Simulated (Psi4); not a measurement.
# UBHLYP/aug-cc-pVDZ run of CH4NO (SMILES CN[O])

Aim: the vertical ionisation energy of CH4NO at UBHLYP/aug-cc-pVDZ, from 2 runs. 

The results are computed with Psi4 1.11.

## Step 1: The system as given

CH4NO: 7 atoms, total charge 0, spin state doublet. As SMILES, `CN[O]`. Geometry: relaxed at GFN2-xTB.

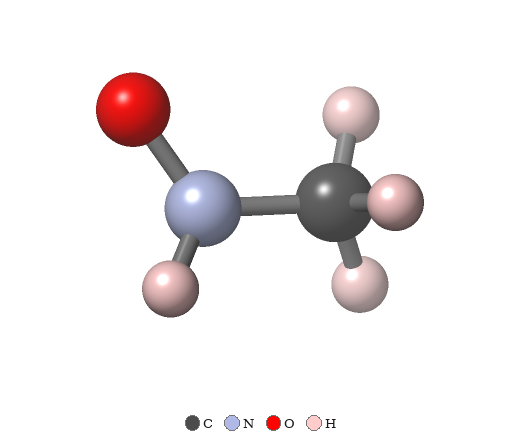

The structure, seen from a chosen angle (carbon dark grey, nitrogen light blue, oxygen red, hydrogen pink).

## Step 2: A single-point energy at UBHLYP/aug-cc-pVDZ

calc.inp reads:

```
memory 1.6 GB

molecule geom {
  0 2
  C      0.325120     0.313760    -0.429440
  N     -0.331860    -0.473290     0.571570
  O     -1.506630    -0.939540     0.409460
  H      0.223300     1.385940    -0.226040
  H     -0.134590     0.093780    -1.391340
  H      1.386710     0.063100    -0.455700
  H      0.037950    -0.443760     1.521490
  units angstrom
  symmetry c1
}

set reference uks
set puream true
set e_convergence 1e-09
set d_convergence 1e-08
set scf_type pk
set dft_radial_points 99
set dft_spherical_points 590
set maxiter 200

e_tot, wfn = energy("bhhlyp/aug-cc-pVDZ", return_wfn=True)
oeprop(wfn, "QUADRUPOLE", "LOWDIN_CHARGES", "MAYER_INDICES", title="BHHLYP")
print_variables()
```

The run is started by

```console
$ psi4 calc.inp calc.out -n 1
```

calc.out:

```text
[...]
  Running in c1 symmetry.
[...]
  Nuclear repulsion =   76.794418465859195
[...]
  Multiplicity = 2
[...]
  Nalpha       = 13
  Nbeta        = 12
[...]
    Number of basis functions: 105
[...]
   @UKS iter   1:  -170.18247040405697   -4.40454e-01   5.11342e-03 ADIIS/DIIS
[...]
   @UKS iter  16:  -170.33214287247176   -3.24007e-12   5.02717e-09 DIIS
[...]
   @S^2 Observed:                7.593181317E-01
[...]
    Orbital Energies [Eh]
    ---------------------
    Alpha Occupied:
       1A    -19.718472     2A    -14.909545     3A    -10.636975
       4A     -1.251985     5A     -0.957593     6A     -0.779467
       7A     -0.617419     8A     -0.574058     9A     -0.557614
      10A     -0.481324    11A     -0.474860    12A     -0.357587
      13A     -0.285740
    Alpha Virtual:
      14A      0.002210    15A      0.020848    16A      0.032627
      17A      0.044387    18A      0.075664    19A      0.089089
      20A      0.110828    21A      0.114674    22A      0.121229
      23A      0.134654    24A      0.136046    25A      0.177144
[...]
  @UKS Final Energy:  -170.33214287247176
   => Energetics <=
    Nuclear Repulsion Energy =             76.7944184658591951
    One-Electron Energy =                -383.3018697094034337
    Two-Electron Energy =                 147.7617808888137176
    DFT Exchange-Correlation Energy =     -11.5864725177412726
    Empirical Dispersion Energy =           0.0000000000000000
    VV10 Nonlocal Energy =                  0.0000000000000000
    Total Energy =                       -170.3321428724717634
[...]
 Multipole Moments:
 ------------------------------------------------------------------------------------
     Multipole            Electronic (a.u.)      Nuclear  (a.u.)        Total (a.u.)
 ------------------------------------------------------------------------------------
 L = 1.  Multiply by 2.5417464519 to convert [e a0] to [Debye]
 Dipole X            :         -2.1746218            3.3131453            1.1385236
 Dipole Y            :         -1.7539601            2.3951197            0.6411597
 Dipole Z            :          1.3381464           -1.2376387            0.1005077
 Magnitude           :                                                    1.3105050
 L = 2.  Multiply by 1.3450342976 to convert [e a0^2] to [Debye ang]
 Quadrupole XX       :        -75.2567838           60.4120606          -14.8447232
 Quadrupole XY       :        -36.5390745           35.9494455           -0.5896290
[...]
```

Wall time 35 s (1 thread of AMD EPYC 9R45 (Zen 5), shared host); peak memory 0.68 GiB.

## Step 3: The singlet cation, same level

ch4no.inp reads:

```
memory 1600 MB

molecule {
  1 1
  C      0.61438776     0.59292047    -0.81152399
  N     -0.62712451    -0.89438848     1.08011076
  O     -2.84711807    -1.77547328     0.77376726
  H      0.42197584     2.61904703    -0.42715369
  H     -0.25433824     0.17721852    -2.62925155
  H      2.62050211     0.11924172    -0.86114819
  H      0.07171511    -0.83858487     2.87519940
  units bohr
  symmetry c1
}

set {
  basis aug-cc-pVDZ
  puream true
  e_convergence 1e-09
  d_convergence 1e-08
  scf_type pk
  dft_radial_points 99
  dft_spherical_points 590
}

e_tot, wfn = energy("bhhlyp", return_wfn=True)
oeprop(wfn, "MULLIKEN_CHARGES", "QUADRUPOLE", "DIPOLE")
print_variables()
```

The run is started by

```console
$ psi4 -n 1 ch4no.inp ch4no.out
```

ch4no.out:

```text
[...]
  Running in c1 symmetry.
[...]
  Nuclear repulsion =   76.794418491726560
[...]
  Multiplicity = 1
[...]
  Nalpha       = 12
  Nbeta        = 12
[...]
    Number of basis functions: 105
[...]
   @RKS iter   1:  -169.90790286679223   -1.65887e-01   4.13201e-03 ADIIS/DIIS
[...]
   @RKS iter  13:  -169.99967031098245   -1.14824e-11   5.39345e-09 DIIS
[...]
    Orbital Energies [Eh]
    ---------------------
    Doubly Occupied:
       1A    -20.105625     2A    -15.308965     3A    -10.895063
       4A     -1.592557     5A     -1.266020     6A     -1.073285
       7A     -0.930122     8A     -0.870071     9A     -0.842171
      10A     -0.736414    11A     -0.717471    12A     -0.690062
[...]
  @RKS Final Energy:  -169.99967031098245
   => Energetics <=
    Nuclear Repulsion Energy =             76.7944184917265602
    One-Electron Energy =                -375.3511352202402804
    Two-Electron Energy =                 139.9237672784845472
    DFT Exchange-Correlation Energy =     -11.3667208609532917
    Empirical Dispersion Energy =           0.0000000000000000
    VV10 Nonlocal Energy =                  0.0000000000000000
    Total Energy =                       -169.9996703109824523
[...]
 Multipole Moments:
 ------------------------------------------------------------------------------------
     Multipole            Electronic (a.u.)      Nuclear  (a.u.)        Total (a.u.)
 ------------------------------------------------------------------------------------
 L = 1.  Multiply by 2.5417464519 to convert [e a0] to [Debye]
 Dipole X            :         -2.1342652            3.3131453            1.1788801
 Dipole Y            :         -1.7773366            2.3951197            0.6177831
 Dipole Z            :          1.5316788           -1.2376387            0.2940401
 Magnitude           :                                                    1.3630385
 L = 2.  Multiply by 1.3450342976 to convert [e a0^2] to [Debye ang]
 Quadrupole XX       :        -70.0342572           60.4120605           -9.6221967
 Quadrupole XY       :        -34.9002038           35.9494455            1.0492417
[...]
  Mulliken Charges: (a.u.)
   Center  Symbol    Alpha    Beta     Spin     Total
       1     C     2.48284  2.48284  0.00000  1.03433
       2     N     3.29267  3.29267  0.00000  0.41466
       3     O     4.15048  4.15048  0.00000 -0.30095
       4     H     0.51088  0.51088  0.00000 -0.02177
       5     H     0.56958  0.56958  0.00000 -0.13916
       6     H     0.54630  0.54630  0.00000 -0.09259
       7     H     0.44726  0.44726  0.00000  0.10549
   Total alpha = 12.00000, Total beta = 12.00000, Total charge =  1.00000
  Variable Map:
[...]
```

It took 19 s on 1 thread of AMD EPYC 9R45 (Zen 5), shared host; peak memory 0.68 GiB.

## Step 4: What came out

At UBHLYP/aug-cc-pVDZ:

| quantity | value |
| --- | --- |
| doublet CH4NO: total energy | -170.33214 Eh |
| doublet CH4NO: dipole moment | 3.33 D |
| doublet CH4NO: HOMO energy (highest over α and β) | -7.78 eV |
| doublet CH4NO: LUMO energy (lowest over α and β) | 0.01 eV |
| doublet CH4NO: ⟨S²⟩ | 0.759 |
| singlet cation: total energy | -169.99967 Eh |
| singlet cation: HOMO energy | -18.78 eV |
| singlet cation: LUMO energy | -10.29 eV |
| singlet cation: HOMO–LUMO gap | 8.49 eV |
| vertical ionisation energy (to the singlet cation) | 9.047 eV |

In words: The vertical ionisation energy comes to 9.05 eV (209 kcal/mol). Only the singlet of the ionised species was computed; a triplet could lie lower.
